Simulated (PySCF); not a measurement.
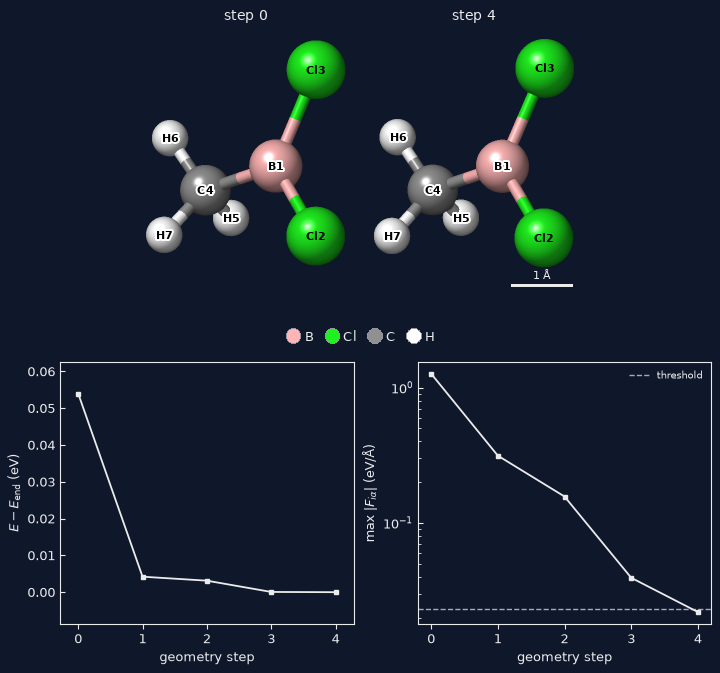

First and last geometry of a relaxation of CH3BCl2, with the history of the run. A ball-and-stick model, seen from a free direction.

The start comes from GFN2-xTB.

Method: PBE0-D3(BJ)/def2-SVP geometry optimisation, gas phase (PySCF 2.14.0, density-fitted response routines). 

### What do the curves and the structures tell?

It converged. The energy falls by 0.054 eV in 4 geometry steps. Largest force component: 1.3 eV/Å at the start, 0.022 eV/Å at the end. The largest move after the best rigid fit is that of H5, 0.034 Å. By element the largest moves are H 0.034 Å, Cl 0.030 Å, B 0.026 Å, C 0.014 Å. Among the contacts that change: B1–Cl2 1.720 → 1.756 Å, B1–C4 1.581 → 1.557 Å, C4–H5 1.090 → 1.106 Å, C4–H6 1.087 → 1.099 Å. Bond angles that change, for instance: B1–C4–H5 110.0° → 107.6°. The run took roughly 8 core-seconds on a shared host.

| step | E − E(0), eV | largest force component, eV/Å |
| --- | --- | --- |
| 0 | 0.0000 | 1.2685 |
| 1 | -0.0498 | 0.3143 |
| 2 | -0.0509 | 0.1568 |
| 3 | -0.0539 | 0.0393 |
| 4 | -0.0540 | 0.0220 |
